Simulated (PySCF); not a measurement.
**Run report: C$_{4}$F$_{3}$N, geometry relaxation**

C$_{4}$F$_{3}$N, SMILES N#CC#CC(F)(F)F, computed with PBE0/pcSseg-1 tight geometry optimisation and Hessian, gas phase (PySCF 2.14.0).

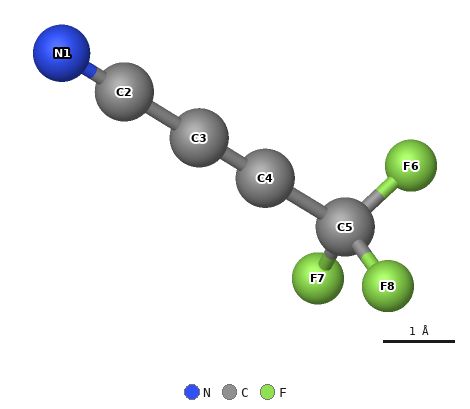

*The starting structure (ball-and-stick view, seen at a tilt; atoms are numbered from 1 in the order of the input).*

**The input**
```
{"job": {"xc": "PBE0", "basis": "pcSseg-1", "grid": 2, "temperatures": [500, 1000], "kind": "geom"}, "charge": 0, "multiplicity": 1}
N      3.568940    -0.138413    -1.029748
C      2.463457    -0.091404    -0.730344
C      1.145091    -0.037145    -0.372945
C     -0.017492     0.008918    -0.057410
C     -1.424201     0.060999     0.327049
F     -1.665896    -0.683538     1.413419
F     -2.219939    -0.392533    -0.649572
F     -1.813731     1.310766     0.607984
```

The first line tells a small driver script what to run in PySCF; the rest is the geometry in Å.

Run on 1 CPU thread, shared host.

Launched with:
```bash
OMP_NUM_THREADS=1 python <driver script> task.json out
```

**The program's output**
```
step   0  E = -13770.1038009 eV  max force = 1.28699
step   1  E = -13770.1204084 eV  max force = 0.35231
step   2  E = -13770.1220573 eV  max force = 0.03087
step   3  E = -13770.1220694 eV  max force = 0.00369
step   4  E = -13770.1220707 eV  max force = 0.00317
step   5  E = -13770.1220715 eV  max force = 0.00103
step   6  E = -13770.1220715 eV  max force = 0.00103
step   7  E = -13770.1220715 eV  max force = 0.00082
harmonic wavenumbers (cm-1): 90.9 92.6 246.8 247.2 408.8 455.2 455.4 552.3 552.5 628.9 629.1 764.2 1036.6 1224.2 1224.9 1310.4 2305.2 2449.4
```

**Trajectory as extended XYZ (Å, eV, eV/Å), 8 frames, from step=0 to step=7**
```
8
Properties=species:S:1:pos:R:3:forces:R:3 step=0 energy=-13770.10380
N     3.5689   -0.1384   -1.0297    1.2870  -0.0525  -0.3489
C     2.4635   -0.0914   -0.7303   -1.1818   0.0494   0.3195
C     1.1451   -0.0371   -0.3729   -0.4839   0.0175   0.1312
C    -0.0175    0.0089   -0.0574    0.4211  -0.0160  -0.1131
C    -1.4242    0.0610    0.3270   -0.9314   0.0289   0.2563
F    -1.6659   -0.6835    1.4134    0.2676   0.0721  -0.1817
F    -2.2199   -0.3925   -0.6496    0.3301   0.0399   0.0337
F    -1.8137    1.3108    0.6080    0.2912  -0.1392  -0.0969
8
Properties=species:S:1:pos:R:3:forces:R:3 step=1 energy=-13770.12041
N     3.5692   -0.1318   -1.0328    0.0190  -0.0024  -0.0045
C     2.4540   -0.0907   -0.7283    0.0123   0.0011  -0.0049
C     1.1348   -0.0411   -0.3686    0.0031  -0.0021   0.0023
C    -0.0237    0.0028   -0.0520   -0.0696   0.0015   0.0177
C    -1.4410    0.0604    0.3323    0.3523  -0.0011  -0.1024
F    -1.6576   -0.6844    1.4134   -0.1075   0.0069   0.0230
F    -2.2060   -0.3930   -0.6579   -0.1029   0.0087   0.0411
F    -1.7935    1.3154    0.6023   -0.1067  -0.0125   0.0276
8
Properties=species:S:1:pos:R:3:forces:R:3 step=2 energy=-13770.12206
N     3.5721   -0.1328   -1.0329   -0.0274   0.0002   0.0076
C     2.4565   -0.0910   -0.7287    0.0309  -0.0019  -0.0073
C     1.1368   -0.0410   -0.3689    0.0046   0.0012  -0.0040
C    -0.0224    0.0040   -0.0539   -0.0085  -0.0008   0.0044
C    -1.4363    0.0608    0.3306   -0.0031  -0.0029   0.0037
F    -1.6607   -0.6831    1.4125    0.0044  -0.0076   0.0083
F    -2.2106   -0.3921   -0.6540   -0.0029  -0.0047  -0.0146
F    -1.7992    1.3129    0.6037    0.0020   0.0165   0.0019
8
Properties=species:S:1:pos:R:3:forces:R:3 step=3 energy=-13770.12207
N     3.5719   -0.1333   -1.0327    0.0024  -0.0005  -0.0006
C     2.4565   -0.0907   -0.7290   -0.0035   0.0001   0.0000
C     1.1365   -0.0403   -0.3696    0.0003  -0.0020   0.0032
C    -0.0223    0.0038   -0.0531    0.0006   0.0016  -0.0028
C    -1.4363    0.0606    0.3309   -0.0034   0.0014  -0.0010
F    -1.6609   -0.6834    1.4129   -0.0002   0.0011  -0.0019
F    -2.2101   -0.3923   -0.6546    0.0023   0.0020   0.0031
F    -1.7990    1.3133    0.6037    0.0014  -0.0037   0.0000
8
Properties=species:S:1:pos:R:3:forces:R:3 step=4 energy=-13770.12207
N     3.5719   -0.1331   -1.0328    0.0028  -0.0006  -0.0006
C     2.4565   -0.0909   -0.7287   -0.0032  -0.0007   0.0016
C     1.1367   -0.0407   -0.3690   -0.0007   0.0010  -0.0017
C    -0.0225    0.0042   -0.0538    0.0012  -0.0010   0.0013
C    -1.4364    0.0607    0.3307    0.0006   0.0001   0.0004
F    -1.6603   -0.6835    1.4128   -0.0007   0.0012  -0.0021
F    -2.2104   -0.3923   -0.6545    0.0000   0.0016   0.0011
F    -1.7992    1.3133    0.6038   -0.0001  -0.0015   0.0000
8
Properties=species:S:1:pos:R:3:forces:R:3 step=5 energy=-13770.12207
N     3.5719   -0.1331   -1.0328   -0.0007  -0.0006   0.0003
C     2.4565   -0.0909   -0.7288    0.0009  -0.0004  -0.0002
C     1.1366   -0.0406   -0.3692    0.0001  -0.0002   0.0001
C    -0.0224    0.0040   -0.0536   -0.0003   0.0001   0.0000
C    -1.4364    0.0607    0.3308    0.0004   0.0001   0.0000
F    -1.6606   -0.6834    1.4128   -0.0002  -0.0006   0.0002
F    -2.2103   -0.3923   -0.6545   -0.0004   0.0005  -0.0010
F    -1.7991    1.3132    0.6037    0.0002   0.0010   0.0005
8
Properties=species:S:1:pos:R:3:forces:R:3 step=6 energy=-13770.12207
N     3.5719   -0.1331   -1.0328   -0.0007  -0.0006   0.0003
C     2.4565   -0.0909   -0.7288    0.0009  -0.0004  -0.0002
C     1.1366   -0.0406   -0.3692    0.0001  -0.0002   0.0001
C    -0.0224    0.0040   -0.0536   -0.0003   0.0001   0.0000
C    -1.4364    0.0607    0.3308    0.0004   0.0001   0.0000
F    -1.6606   -0.6834    1.4128   -0.0002  -0.0006   0.0002
F    -2.2103   -0.3923   -0.6545   -0.0004   0.0005  -0.0010
F    -1.7991    1.3132    0.6037    0.0002   0.0010   0.0005
8
Properties=species:S:1:pos:R:3:forces:R:3 step=7 energy=-13770.12207
N     3.5719   -0.1331   -1.0328    0.0000  -0.0006   0.0001
C     2.4565   -0.0909   -0.7288    0.0000  -0.0004   0.0001
C     1.1366   -0.0406   -0.3692    0.0000  -0.0002   0.0000
C    -0.0224    0.0040   -0.0536    0.0000   0.0000   0.0000
C    -1.4364    0.0607    0.3308    0.0000   0.0002  -0.0001
F    -1.6606   -0.6834    1.4128   -0.0003  -0.0001  -0.0004
F    -2.2103   -0.3923   -0.6545   -0.0001   0.0008  -0.0003
F    -1.7991    1.3133    0.6037    0.0003   0.0002   0.0004
```

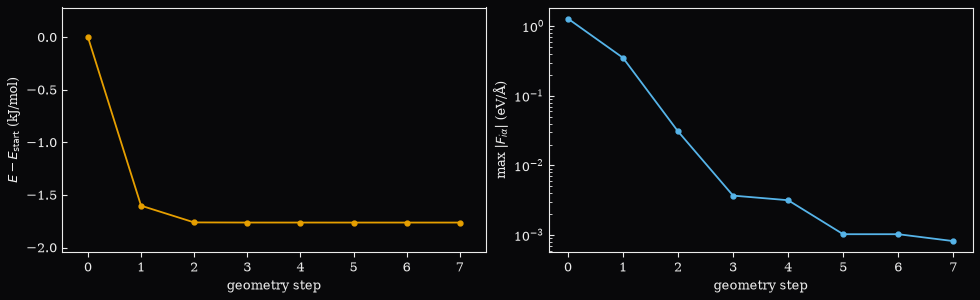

*Progress of the relaxation, step by step (steps are counted from 0).*

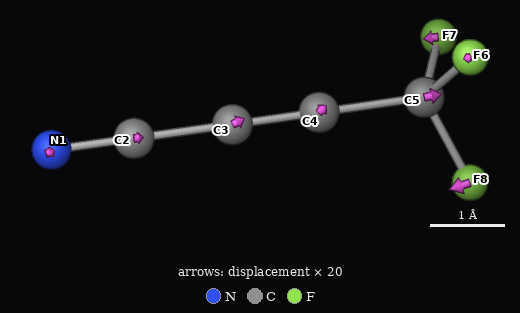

*The starting structure with the displacements as pink arrows, magnified 20 times (ball-and-stick view, seen at a tilt). The two geometries are laid on each other by the best rigid fit.*

After 7 geometry steps the energy has fallen by 1.76 kJ/mol. The largest force component goes from 1.3 to 0.00082 eV/Å. The largest move after the best rigid fit is that of F8, 0.015 Å. Largest moves by element: F 0.015 Å, C 0.013 Å, N 0.007 Å. Among the contacts that change: N1–C2 1.146 → 1.157 Å, C4–C5 1.459 → 1.466 Å, C5–F6 1.339 → 1.332 Å. (Atoms are counted from 1 in the order of the input.)

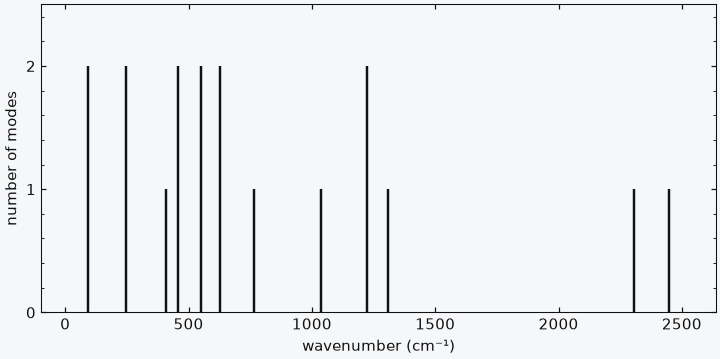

*Harmonic vibrational wavenumbers from the force constants; neighbouring modes closer than 11 cm⁻¹ are counted in one stick.*

18 modes from 91 to 2449 cm⁻¹, none imaginary.

**Key numbers**

| quantity | value |
| --- | --- |
| outcome | converged |
| wavenumbers, lowest and highest | 91 and 2449 cm⁻¹ |
| wall time | 10 min |
| peak memory | 0.72 GiB |

Hardware: one thread of Intel Xeon Platinum 8175M. The machine was shared with other jobs.
